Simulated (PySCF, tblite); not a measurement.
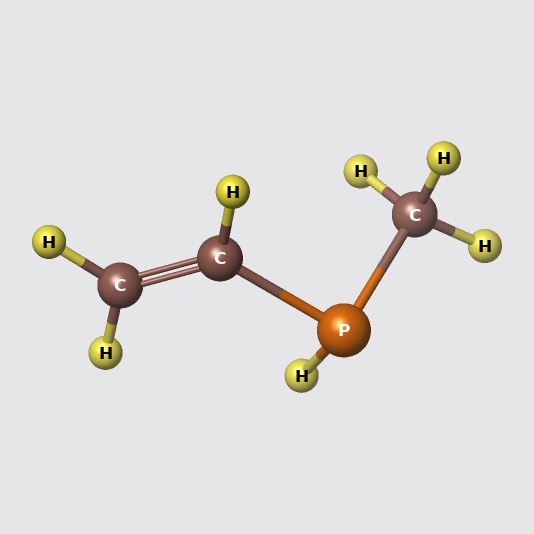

Rendered structure (ball-and-stick style). Multiple sticks mark multiple bonds (one Kekulé form).

The computed structure is the end point of a GFN2-xTB optimisation. A GFN2-xTB frequency run at this geometry shows a minimum.

Describe the molecule.

The molecule is C3H7P. Its SMILES string is `C=CPC`. It has no ring. Among its groups: alkene. The point group is C1. Coordination: 2 C trigonal planar; 1 P trigonal pyramidal; 1 C tetrahedral.

More results for the same structure follow; atom numbers are the same in all pictures, views and colours differ.

Electronic properties

A GFN2-xTB frequency run at this geometry shows a minimum. Properties computed with PBE0/pcSseg-1, gas phase (PySCF 2.14.0).

> Give the LUMO energy (Kohn–Sham orbital) at this level.

−0.13 eV.

> Give the dipole moment at this level.

1.22 D.

> What is the HOMO energy (Kohn–Sham orbital)?

−6.65 eV.

NMR shielding

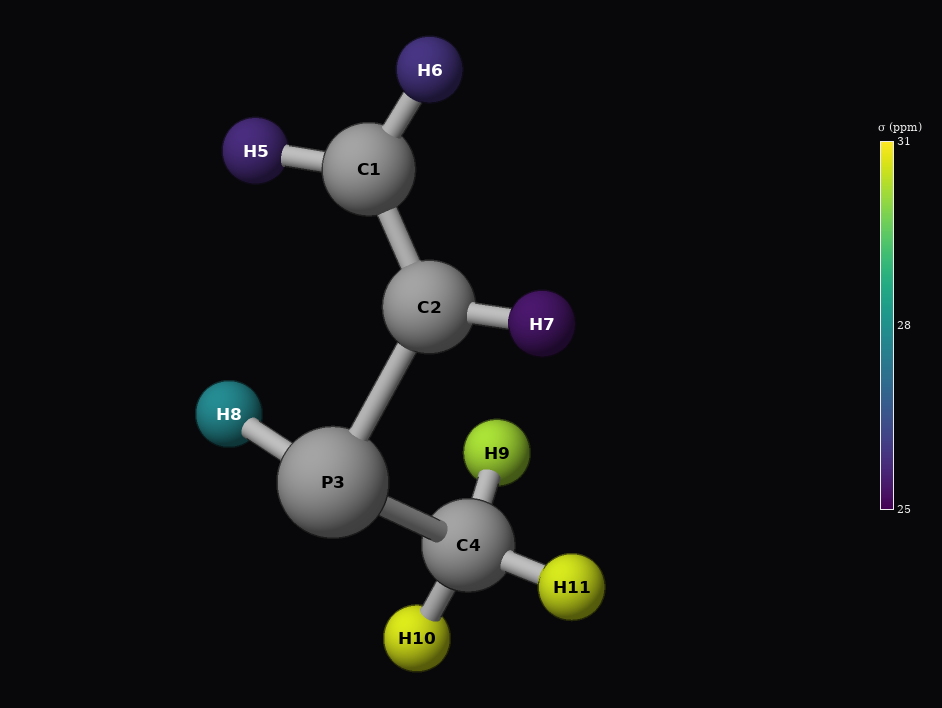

Atoms are coloured by their isotropic NMR shieldings (H only, the others grey). A GFN2-xTB frequency run at this geometry shows a minimum. Level of theory: GIAO PBE0/pcSseg-1 NMR shielding, non-relativistic, gas phase (PySCF 2.14.0).

> Which H atom is the most shielded (lowest chemical shift)?

H10 (30.61 ppm).

> Which H atom is the least shielded (highest chemical shift)?

H7 (25.37 ppm).

> How wide is the range of H shifts?

5.24 ppm.

Give the isotropic NMR shieldings of the H atoms atom by atom.

```tsv
atom	σ (ppm)
H5	25.75
H6	25.90
H7	25.37
H8	27.78
H9	30.19
H10	30.61
H11	30.58
```

Charges

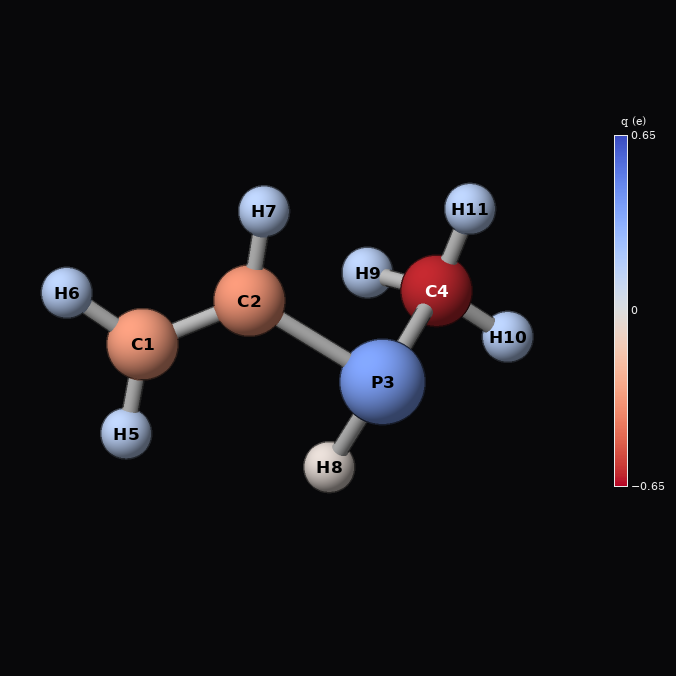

Atoms are coloured by their IAO charges. A GFN2-xTB frequency run at this geometry shows a minimum. Method: PBE0/pcSseg-1, gas phase (PySCF 2.14.0).

> Which atom carries the highest charge (most positive or least negative)?

P3 (0.37 e).

> And the lowest?

C4 (−0.60 e).

Give the IAO charges atom by atom.

```json
{"atom": "C1", "value (e)": "−0.31"}
{"atom": "C2", "value (e)": "−0.33"}
{"atom": "P3", "value (e)": "0.37"}
{"atom": "C4", "value (e)": "−0.60"}
{"atom": "H5", "value (e)": "0.14"}
{"atom": "H6", "value (e)": "0.15"}
{"atom": "H7", "value (e)": "0.15"}
{"atom": "H8", "value (e)": "−0.03"}
{"atom": "H9", "value (e)": "0.15"}
{"atom": "H10", "value (e)": "0.16"}
{"atom": "H11", "value (e)": "0.15"}
```

The geometry is semi-empirical. Around P such bond lengths and angles can be off by a tenth of an ångström or more and by several degrees, and values that hang on the shape move with them.

Wall-clock with 11 atoms in the input: PBE0/pcSseg-1 NMR shielding in PySCF, 6.7 s, on one thread of Arm Neoverse V1. Time covers all that its run computed. The hosts were shared, so times are rough.
